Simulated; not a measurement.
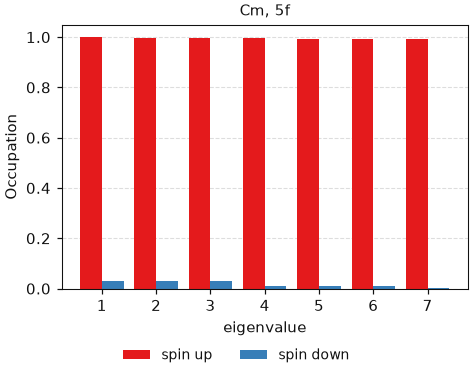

Eigenvalues of the local occupation matrix of the f shell (Löwdin-orthogonalised atomic projectors).

System: CmAs, space group Fm-3m (No. 225), 2 atoms in the cell, rocksalt type.

Space group Fm-3m (No. 225). a = 5.955 Å, b = 5.955 Å, c = 5.955 Å, α = 90.00°, β = 90.00°, γ = 90.00°
```csv
atom,site,symmetry,x,y,z
Cm,4b,m-3m,0.5000,0.0000,0.0000
As,4a,m-3m,0.0000,0.0000,0.0000
```

Level of theory: DFT PBE+U, scalar-relativistic, plane waves, PAW, Ueff = 2 eV on Cm f, spin-polarised, 6×6×6 k mesh, 420 eV cutoff, Gaussian smearing of 0.05 eV.

Q: How many states of the shell are filled, counting eigenvalues over 0.6?

A: Counting eigenvalues over 0.6 as filled, Cm has 7 filled f states (f⁷), 7 up and 0 down; the eigenvalues sum to 7.1.

The run may have settled in a state above the lowest, so this need not be the ground state. Spin-orbit coupling is left out, which matters for Cm.

Timing: the run behind this (2 atoms in its input, 2 SCF iterations) took 1 s of wall time on 4 threads of Arm Neoverse V2, with a peak memory of 0.39 GiB. The host was shared, and the program was a development build.
